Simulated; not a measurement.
A series of calculations on BH$_{2}$F$_{2}$

Part 1: Relaxation

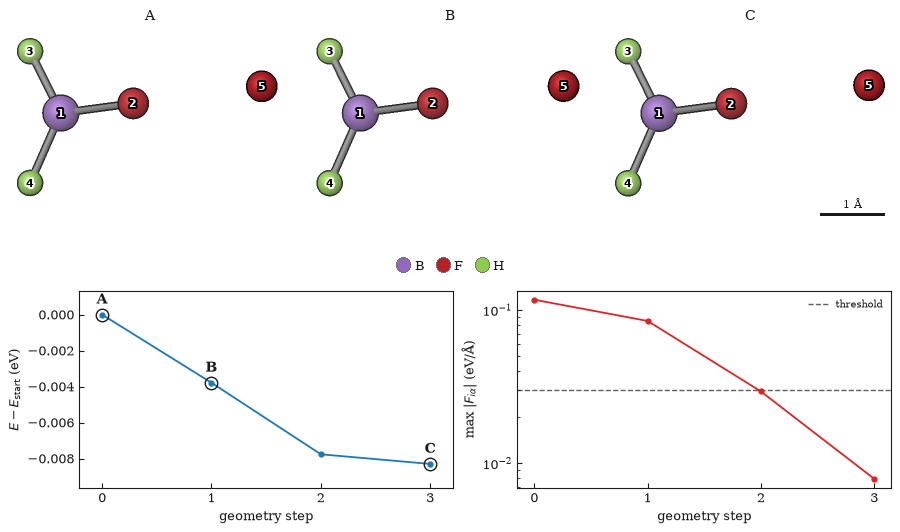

Frames of a relaxation of BH₂F₂ (multiplicity 2), marked on the history of the run. A ball-and-stick model, seen at a tilt.

The run was meant to prepare an end point of a later path (reaction) calculation, from a guessed geometry; whether the relaxed structure still is that end point isn't judged here.

Level of theory: UKS PBE0/def2-SVP.

The input:
```yaml
crystal:
  periodic: [false, false, false]
  atoms:
    - { symbol: B, position_ang: [0.0, 0.0, -0.09421] }
    - { symbol: F, position_ang: [0.0, 0.0, 1.225167] }
    - { symbol: H, position_ang: [1.069248, 0.0, -0.654874] }
    - { symbol: H, position_ang: [-1.069248, 0.0, -0.654874] }
    - { symbol: F, position_ang: [0.0, 0.0, 3.56879] }
magnetization:
  spin_polarized: true
  initial_magnetization: 1
basis:
  gaussian: { orbitals: def2-SVP }
hamiltonian:
  xc: pbe0
relax:
  f_tol: 0.03
  max_steps: 50
```

Run as
```bash
dft run input.yaml --threads 1 --pin off --max-ram 2048MiB --backend cpu --events-out ev --progress --plain --runs-dir out
```

Describe the path.

Answer. Over 3 geometry steps the energy falls by 0.008 eV. The largest force component goes from 0.12 to 0.0079 eV/Å. The atom that moves furthest after the best rigid fit is F5 (0.13 Å). Largest moves by element: F 0.13 Å, H 0.03 Å, B 0.03 Å. The run took 20 s on 1 thread of AMD EPYC 7R43 64-Core Processor (Zen 3) (shared host), peak memory 0.14 GiB. From step 0 to 1: F5 moves most (0.03 Å), energy −0.004 eV. From step 1 to 3: F5 moves most (0.10 Å), energy −0.005 eV.

```tsv
step	E − E(0), eV	largest force component, eV/Å
0	0.0000	0.1169
1	-0.0038	0.0849
2	-0.0078	0.0295
3	-0.0083	0.0079
```

Limits of the set-up: the start holds two separate molecules, 2.3 Å apart at their closest, whose relative position is a soft coordinate and is computed without a dispersion correction.

Part 2: Relaxation

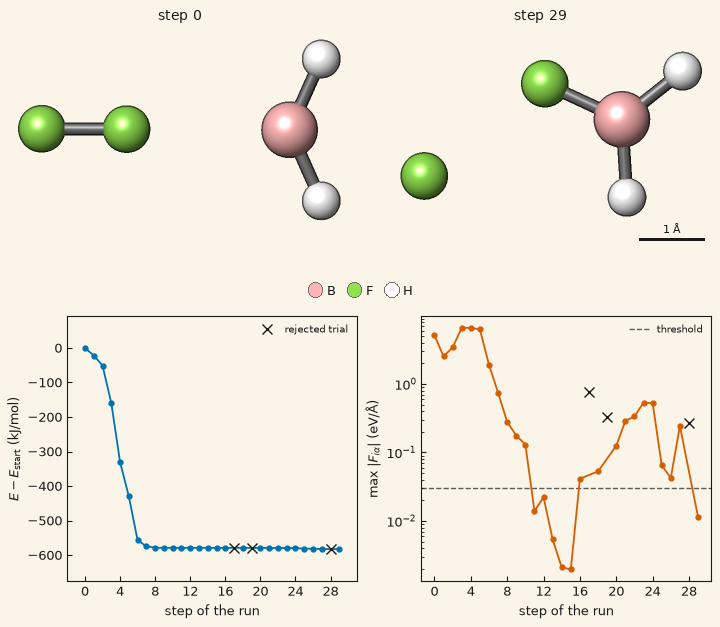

First and last geometry of a relaxation of BH2F2 (multiplicity 2), with the history of the run. Style: ball-and-stick. Shown at a tilt.

The run was meant to prepare an end point of a later path (reaction) calculation, from a guessed geometry; whether the relaxed structure still is that end point isn't judged here.

These are results of UKS PBE0/def2-SVP, not measurements. Settings: collinear spin; force threshold 0.03 eV/Å; at most 50 steps.

Read the history and describe the run.

It converged. An F atom moves most after the best rigid fit: 1.14 Å. Largest moves by element: F 1.14 Å, H 0.84 Å, B 0.46 Å. Some distances before and after: B–F 2.523 → 1.320 Å, F–F 1.311 → 2.347 Å. New bonds form, among them: B–F (2.52 → 1.32 Å). Bonds break, among them: F–F (1.31 → 2.35 Å). Bond angles that change, for instance: H–B–H 132.0° → 124.8°. After 26 accepted moves (29 points after the start) the energy has fallen by 582.8 kJ/mol. The largest force component goes from 5.1 to 0.011 eV/Å. The line search rejected the trial steps at points 17, 19, 28 of the run, counted from 0. The forces were under the threshold at step 11 (counted from 0), but the run went on from there. Cost: 93 s on 1 thread of AMD EPYC 7R43 64-Core Processor (Zen 3), on a shared host, peak memory 0.13 GiB.

Limits of the set-up: the start holds two separate molecules, 2.5 Å apart at their closest, whose relative position is a soft coordinate and is computed without a dispersion correction.

Part 3: Path

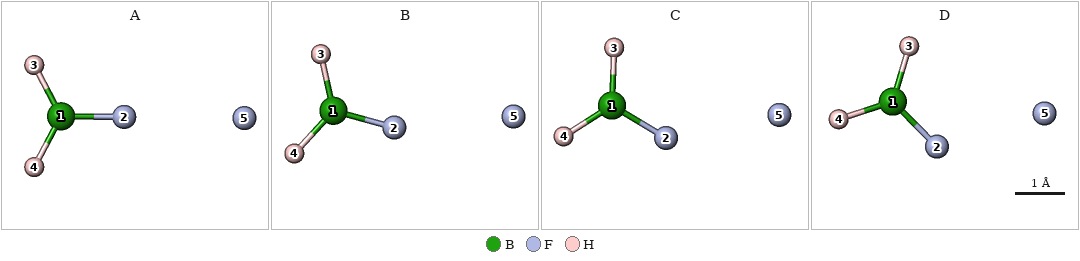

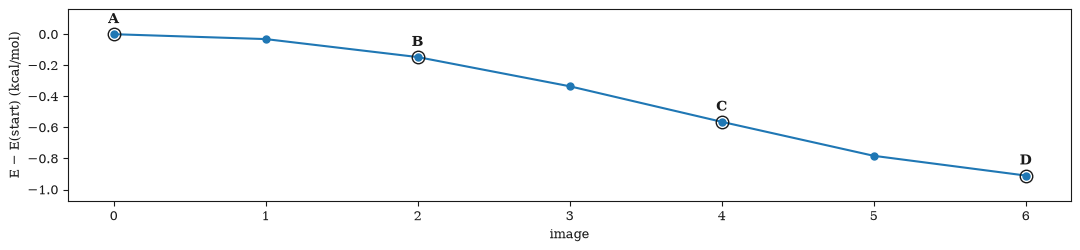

NEB run on BH2F2 (multiplicity 2), made up at the start of BH2F and F. Images are numbered from 0 (start) to 6 (end). Frames A to D are images 0, 2, 4, 6. The picture is a ball-and-stick view, seen face on.

Method: UKS PBE0/def2-SVP. Set-up: 5 movable images; climbing image; force threshold 0.05 eV/Å; iteration limit 60; starting path through a guess of the saddle point.

Question: Read off the barrier and say what moves.

Answer: No barrier shows: the energy is highest at the start, and the end lies 0.91 kcal/mol below the start. No bond forms or breaks between the ends. The band converged in 16 iterations. The largest component of the band force went from 17 to 0.021 eV/Å.

Limits of the set-up: the start holds two separate molecules, 2.5 Å apart at their closest, whose relative position is a soft coordinate and is computed without a dispersion correction.

The run took 4.2 min on 1 thread of AMD EPYC 7R43 64-Core Processor (Zen 3), on a shared host, peak memory 0.14 GiB.
